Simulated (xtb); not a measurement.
# Single-point calculation of C2H7NSi2

- system: C2H7NSi2, SMILES C1=C[SiH2]N[SiH2]1
- method: GFN2-xTB (xtb 6.7.1)

The run did not end well. The geometry comes from this level: GFN2-xTB.

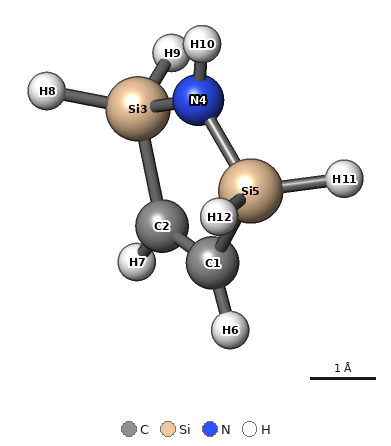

**Figure 1.** The structure (ball-and-stick view, seen at a tilt; atoms are numbered from 1 in the order of the input).

**What the run reported**

- outcome: not converged
- electrons treated: 28
- basis functions: 39
- HOMO: −10.03 eV
- LUMO: −6.38 eV
- hardware: 1 thread of Intel Xeon @ 2.70GHz, 189 GiB of memory available, shared host
- peak memory: 0.072 GiB

Settings chosen away from the usual ones: method = gfn2-xtb; task = energy; x = {"max_iter": 5}. The run did not converge. Its last values are not results.

**Input file (coord)**
```
$coord
     -2.685074055958      0.595396010086     -0.166031337310  c
     -1.599596472712      0.803114705705      2.094629128319  c
      1.866917130302      0.020182275011      2.230349258590  si
      2.129381191751     -0.685913891455     -0.959489542517  n
     -0.558225097214     -0.444331303683     -2.820000501257  si
     -4.672196665047      1.003765825617     -0.440646337740  h
     -2.662945363039      1.388249502934      3.743056124091  h
      2.444852070996     -2.184958037076      3.811426415280  h
      3.465587637212      2.177418029839      2.927714890360  h
      3.783326187807     -1.242419337896     -1.702605443765  h
     -0.247043896272      1.465066869900     -4.808049076147  h
     -1.264982667824     -2.895589546242     -3.910353577904  h
$end
```

Launch command:
```bash
xtb coord --iterations 5 --gfn2 > run.log 2> xtb.err
```

**Output**
```
* xtb version 6.7.1
   ID    Z sym.   atoms
    1    6 c      1, 2
    2   14 si     3, 5
    3    7 n      4
    4    1 h      6-12

           -------------------------------------------------
          |                Calculation Setup                |
           -------------------------------------------------

          program call               : xtb coord --iterations 5 --gfn2
          coordinate file            : coord
          omp threads                :                     1

molecular fragmentation (1/2 indicates fragments):
111111112112
# atoms in fragment 1/2:    10     2
 fragment masses (1/2) :       99.24        2.02
CMA distance (Bohr)    :   1.099
constraining FC (au)   :  0.0500

           -------------------------------------------------
          |                 G F N 2 - x T B                 |
           -------------------------------------------------

      * Hamiltonian:
        H0-scaling (s, p, d)           1.850000    2.230000    2.230000
        zeta-weighting                 0.500000
      * Dispersion:
        s8                             2.700000
        a1                             0.520000
        a2                             5.000000
        s9                             5.000000
      * Repulsion:
        kExp                           1.500000    1.000000
        rExp                           1.000000
      * Coulomb:
        alpha                          2.000000
        third order                    shell-resolved
        anisotropic                    true
        a3                             3.000000
        a5                             4.000000
        cn-shift                       1.200000
        cn-exp                         4.000000
        max-rad                        5.000000

          ...................................................
          :                      SETUP                      :
          :.................................................:
          :  # basis functions                  39          :
          :  # atomic orbitals                  37          :
          :  # shells                           19          :
          :  # electrons                        28          :
          :  max. iterations                     5          :
          :  Hamiltonian                  GFN2-xTB          :
          :  restarted?                      false          :
          :  GBSA solvation                  false          :
          :  PC potential                    false          :
          :  electronic temp.          300.0000000     K    :
          :  accuracy                    1.0000000          :
          :  -> integral cutoff          0.2500000E+02      :
          :  -> integral neglect         0.1000000E-07      :
          :  -> SCF convergence          0.1000000E-05 Eh   :
          :  -> wf. convergence          0.1000000E-03 e    :
          :  Broyden damping             0.4000000          :
          :  net charge                          0          :
          :  unpaired electrons                  0          :
          ...................................................

 iter      E             dE          RMSdq      gap      omega  full diag
   1    -14.3322959 -0.143323E+02  0.672E+00    3.52       0.0  T
   2    -14.4185990 -0.863031E-01  0.377E+00    3.72       1.0  T
   3    -14.4194697 -0.870646E-03  0.280E+00    3.64       1.0  T
   4    -14.4240630 -0.459329E-02  0.103E+00    3.65       1.0  T
   5    -14.4243149 -0.251949E-03  0.449E-01    3.65       1.0  T

   *** convergence criteria cannot be satisfied within 5 iterations ***

         #    Occupation            Energy/Eh            Energy/eV
      -------------------------------------------------------------
         1        2.0000           -0.7374045             -20.0658
       ...           ...                  ...                  ...
         8        2.0000           -0.4348512             -11.8329
         9        2.0000           -0.4208433             -11.4517
        10        2.0000           -0.4203627             -11.4387
        11        2.0000           -0.4032261             -10.9723
        12        2.0000           -0.3926208             -10.6838
        13        2.0000           -0.3721076             -10.1256
        14        2.0000           -0.3685509             -10.0288 (HOMO)
        15                         -0.2343482              -6.3769 (LUMO)
        16                         -0.1838192              -5.0020
        17                         -0.1563121              -4.2535
        18                         -0.1454901              -3.9590
        19                         -0.1445881              -3.9344
       ...                                ...                  ...
        37                          0.8477802              23.0693
      -------------------------------------------------------------
                  HL-Gap            0.1342026 Eh            3.6518 eV
             Fermi-level           -0.3014496 Eh           -8.2029 eV

 SCC (total)                   0 d,  0 h,  0 min,  0.010 sec
 SCC setup                      ...        0 min,  0.000 sec (  1.142%)
 Dispersion                     ...        0 min,  0.000 sec (  0.844%)
 classical contributions        ...        0 min,  0.000 sec (  0.232%)
 integral evaluation            ...        0 min,  0.002 sec ( 21.887%)
 iterations                     ...        0 min,  0.003 sec ( 29.759%)
 molecular gradient             ...        0 min,  0.004 sec ( 44.505%)
 printout                       ...        0 min,  0.000 sec (  1.540%)

########################################################################
[ERROR] Program stopped due to fatal error
-3- Single point calculation terminated
-2- xtb_calculator_singlepoint: Electronic structure method terminated
-1- scf: Self consistent charge iterator did not converge
########################################################################
```

**Standard error**
```
ERROR STOP
Error termination. Backtrace:
abnormal termination of xtb
```

The xtb run behind this (12 atoms in its input) lasted 0.1 s of wall time on one thread of Intel Xeon at 2.7 GHz. The machine was shared with other jobs, which can slow a run.
